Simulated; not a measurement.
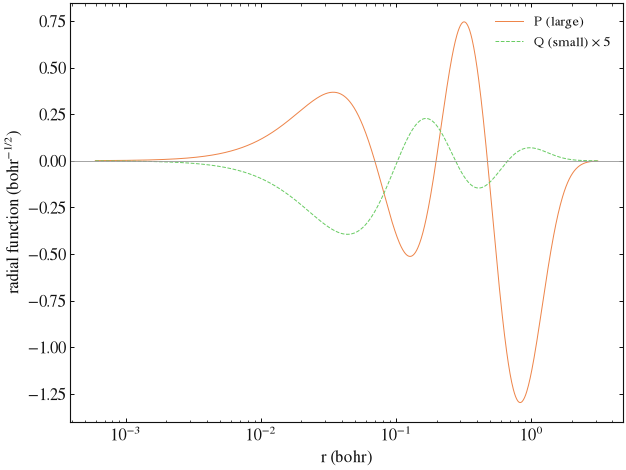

The polonium ion Po¹⁴⁺; electrons: [Kr] 4d10 4f14 5s1 5p6 5d3 (5d3/2: 3). Computed with the in-house radial solver: Dirac Kohn-Sham, BLYP, spin-unpolarised, spherical densities, finite nucleus.

```
Z 84
configuration [Kr] 4d10 4f14 5s1 5p6 5d3 5d0
relativity Dirac
functional b88,lyp
spin unpolarised
j_filling energy
nucleus finite rms 5.5628 fm
c 137.035999084
```

The plot shows the large and small radial components of one occupied spinor.

**Which spinor (n, l, j) is it?**

It is 5p3/2. The spinor has κ = −2: the large component has l = 1 and 3 radial nodes (r = 0.0698, 0.198 and 0.476 bohr), the small one has l = 2. The small component carries 0.071 % of the norm; ⟨r⟩ = 0.876 bohr and the eigenvalue is −344.6 eV. The nodes of P give n − l − 1 and its extent picks the shell; Q has as many nodes as P for κ < 0 and one more for κ > 0.

Time and hardware: the run behind this needed 0.12 s (wall time) on one thread (processor not recorded).
